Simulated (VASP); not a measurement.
# WS2 on 10 metals, part 3 of 3

How strongly do Au, Ag, Al, Pd, Pt, Ir, Rh, Ru, Os and Zn bind WS2, and where do they put its Fermi level?

VASP 6.6.1, plane waves and PAW; the level of theory is named at each step.

So far: Relax the free sheet, PBE; Levels of the free sheet, PBE; Relax the metal slab, PBE; Work function of the metal, PBE; Relax the contact, PBE; Levels of the contact, PBE.

**8. Free sheet on the mesh of the contact, PBE**

The binding energy needs the sheet at the mesh and smearing of the contact.

Level: PBE with D3(BJ), no spin polarisation; plane waves and PAW (W_sv, S).

System, named by how it was started: 2H-WS2 monolayer. The cell holds 9 atoms: 3 W and 6 S. Cell: a = 5.467 Å, b = 5.467 Å, c = 22.000 Å, α = 90.0°, β = 90.0°, γ = 120.0°. It derives from WS2 (2H-WS2 monolayer). Vacuum lies along c.

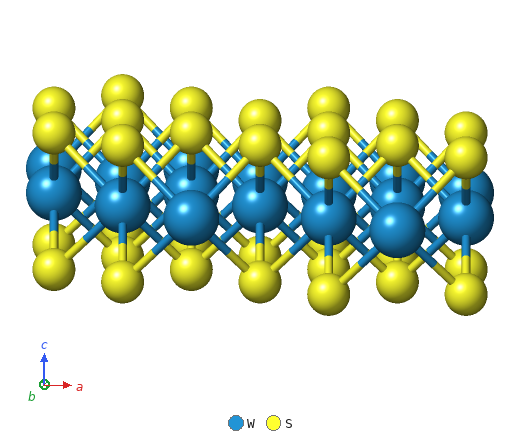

The cell at the end of this step (tungsten blue, sulfur yellow). 2×2×1 cells are drawn. Some periodic images of atoms are drawn too.

INCAR reads:

```
SYSTEM = WS2
PREC = Normal
ENCUT = 330
EDIFF = 1E-05
NELM = 120
ISMEAR = 1
SIGMA = 0.1
LREAL = Auto
ALGO = Fast
GGA = PE
IVDW = 12
NBANDS = 48
LASPH = .TRUE.
LMAXMIX = 4
LORBIT = 11
LWAVE = .FALSE.
LCHARG = .FALSE.
KPAR = 4
IDIPOL = 3
LDIPOL = .TRUE.
DIPOL = 0.5 0.5 0.5
```

POSCAR reads:

```
WS2
1.0
    4.7349934200      2.7337497257      0.0000000000
   -4.7349934200      2.7337497257      0.0000000000
    0.0000000000      0.0000000000     22.0000000000
W S
3 6
Direct
    0.3333333333      0.3333333334      0.5000000000
    0.6666666667      0.0000000000      0.5000000000
    0.0000000000      0.6666666667      0.5000000000
    0.3333333333      0.0000000000      0.4282980689
    0.6666666667      0.6666666666      0.4282980689
    0.0000000000      0.3333333333      0.4282980689
    0.3333333333      0.0000000000      0.5717019311
    0.6666666667      0.6666666666      0.5717019311
    0.0000000000      0.3333333333      0.5717019311
```

KPOINTS reads:

```
Automatic mesh
0
Gamma
6 6 1
0 0 0
```

The projector-augmented-wave data sets are W_sv and S (PBE family, release 64).

Command:

```
> mpirun -np 4 vasp_std
```

The log of the run:

```text
[banner, memory and clock lines left out]
running    4 mpi-ranks, on    1 nodes
[...]
LDA part: xc-table for (Slater+PW92), standard interpolation
 POSCAR, INCAR and KPOINTS ok, starting setup
[...]
entering main loop
       N       E                     dE             d eps       ncg     rms          rms(c)
DAV:   1     0.576944435022E+03    0.57694E+03   -0.33821E+04   840   0.936E+02
DAV:   2    -0.173046908116E+02   -0.59425E+03   -0.58349E+03   896   0.273E+02
DAV:   3    -0.734072991080E+02   -0.56103E+02   -0.55529E+02   840   0.839E+01
DAV:   4    -0.750534738952E+02   -0.16462E+01   -0.16323E+01   888   0.146E+01
[...]
RMM:  18    -0.709787370777E+02   -0.87777E-04   -0.13698E-05   525   0.128E-02    0.619E-03
RMM:  19    -0.709787588404E+02   -0.21763E-04   -0.30094E-06   516   0.723E-03    0.351E-03
RMM:  20    -0.709787654829E+02   -0.66426E-05   -0.17138E-06   435   0.470E-03
   1 F= -.73774581E+02 E0= -.73774696E+02  d E =0.345661E-03
```

The job ended after 23 s (4 MPI ranks of Intel Xeon Platinum 8259CL at 2.50GHz (Skylake/Cascade Lake), shared host; peak memory 1 GiB; 86 s of CPU time).

OUTCAR, selected parts (step 8):

```text
 Edisp (eV)   -2.79582

  Total       0.03675     0.03675    -0.26191    -0.00000     0.00000     0.00000
  in kB       0.10339     0.10339    -0.73678    -0.00000     0.00000     0.00000
  external pressure =       -0.18 kB  Pullay stress =        0.00 kB

 POSITION                                       TOTAL-FORCE (eV/Angst)
 -----------------------------------------------------------------------------------
     -0.00000      1.82250     11.00000         0.000000      0.000000     -0.000000
      3.15666      1.82250     11.00000         0.000000     -0.000000     -0.000000
     -3.15666      1.82250     11.00000         0.000000     -0.000000     -0.000000
      1.57833      0.91125      9.42256        -0.000000      0.000000      0.002777
      0.00000      3.64500      9.42256        -0.000000      0.000000      0.002777
     -1.57833      0.91125      9.42256         0.000000      0.000000      0.002777
      1.57833      0.91125     12.57744        -0.000000      0.000000     -0.002777
      0.00000      3.64500     12.57744        -0.000000      0.000000     -0.002777
     -1.57833      0.91125     12.57744         0.000000      0.000000     -0.002777
 -----------------------------------------------------------------------------------
    total drift:                                0.000000     -0.000079      0.000003

  FREE ENERGIE OF THE ION-ELECTRON SYSTEM (eV)
  ---------------------------------------------------
  free  energy   TOTEN  =       -73.7745811187 eV

  energy  without entropy=      -73.7749267795  energy(sigma->0) =      -73.77469634

[... 1 part as in an earlier step ...]

[... 2 further parts left out ...]
[key lines of the parts left out:]
E-fermi :  -2.0608
```

Read from the output:

```
energy(sigma→0) of the program : -73.7747 eV
```

**9. All members**

The other members went through these steps as far as the tables show, with one cutoff, energies on the coarser mesh and levels on the finer; 50 runs are not shown, of which 3 ended short or failed. The session took 42 core hours (wall time by ranks) on a shared machine.

The sheet's edges are those of the free sheet, carried over by the core potential of W. Gap of the free sheet: 1.94 eV. Metals are cut along their close-packed face. Distance: mean height of the sheet's lower layer over the top metal layer; binding: contact less relaxed slab and free sheet, by cell area. Atoms of the sheet's lower layer that start on top of a surface metal atom: Au 0 of 3, Ag 0 of 3, Al 0 of 3, Pd 0 of 3, Pt 0 of 3, Ir 0 of 3, Rh 0 of 3, Ru 0 of 3, Os 0 of 3, Zn 0 of 3.

```tsv
metal	strain against the database cell (%)	distance (Å)	binding energy (meV/Å²)	work function of the metal (eV)	work function with the sheet (eV)	Fermi level above the sheet's valence top or Dirac point (eV)	sheet's conduction bottom or Dirac point above the Fermi level (eV)
Au	-5.27	2.95	-49.33	5.46	4.83	?	?
Ag	-5.52	2.74	-55.19	4.77	4.37	1.30	0.63
Al	-4.54	2.85	-37.79	4.04	4.35	1.33	0.61
Pd	-0.61	2.27	-97.29	5.30	4.77	0.87	1.07
Pt	-1.32	2.43	-77.27	5.68	4.75	0.90	1.04
Ir	0.67	2.31	-85.99	5.48	4.62	1.03	0.90
Rh	1.78	2.22	-108.23	5.10	4.65	0.99	0.94
Ru	1.31	2.24	-109.90	5.02	4.47	1.16	0.77
Os	-0.34	2.34	-90.41	5.39	4.53	1.13	0.81
Zn	2.88	2.96	-35.16	4.27	4.38	1.28	0.66
```

**10. Against the metal's work function**

A least-squares straight line through the 9 rows shown, with W the work function of the strained metal in eV: Fermi level above the valence top or Dirac point = − 0.2622 W + 2.424 (eV), r.m.s. residual 0.091 eV.

For the withheld row, W = 5.456, the fit gives 0.993 eV.

**11. Prediction against calculation**

The calculation gives 0.834 eV, so the prediction is 0.159 eV too high, within twice the residual of the fit.

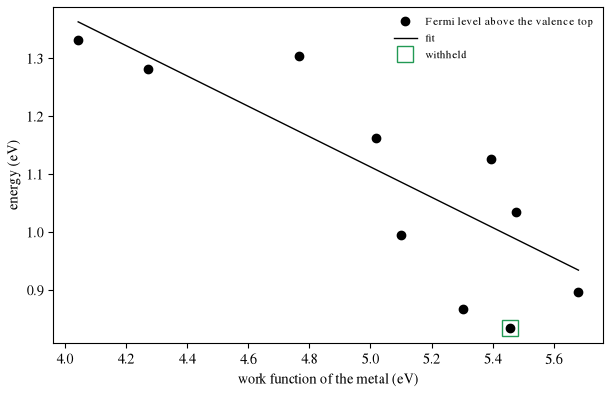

Level against work function.

**12. Summary of results**

| Quantity | Value |
| --- | --- |
| fall of the level per eV of work function | 0.26 |
| error for Au | 0.159 eV |
| strongest binding | Ru, -110 meV/Å² at 2.24 Å |
| weakest binding | Zn, -35 meV/Å² at 2.96 Å |

In words: A slope of 1 is the Schottky-Mott limit and 0 full pinning; the fit gives 0.26. Begun but not finished: Re. A second line-up, by the vacuum level above the sheet, differs from the one by core potentials by up to 0.04 eV, and meshes were not tested, so closer ranks of barriers, and of binding within a few meV/Å², are ties. The lowest electron barrier is at Al (0.61 eV). Barriers rest on a semilocal gap, which is too small for a free sheet. Spin-orbit coupling, which splits and raises the valence top of this sheet, is left out. On Pd, Pt, Ir, Rh, Ru and Os the sheet sits closer than 2.55 Å; there its bands mix with the metal's, and levels carried over from the free sheet are a guide only. The distances that sort contacts in this text are picked. One registry and four metal layers were run for each, strained as the table shows; another registry can bind at another distance.

[Lines on the potential files, build, host, timing and source positions are cut from VASP's logs without a mark.]

[Logs are printed without paths, hosts, clocks, repeated set-up lines and the standing remarks that a program may print on its own settings, such as how far it seeks lower states.]

[Hosts, paths, dates, database ids (printed as entryN), source tags and the programs' standing remarks are cut or masked in the printed files.]

[In band tables of VASP the shares of atoms and orbitals are scaled to a sum of 1 inside the atoms' spheres.]
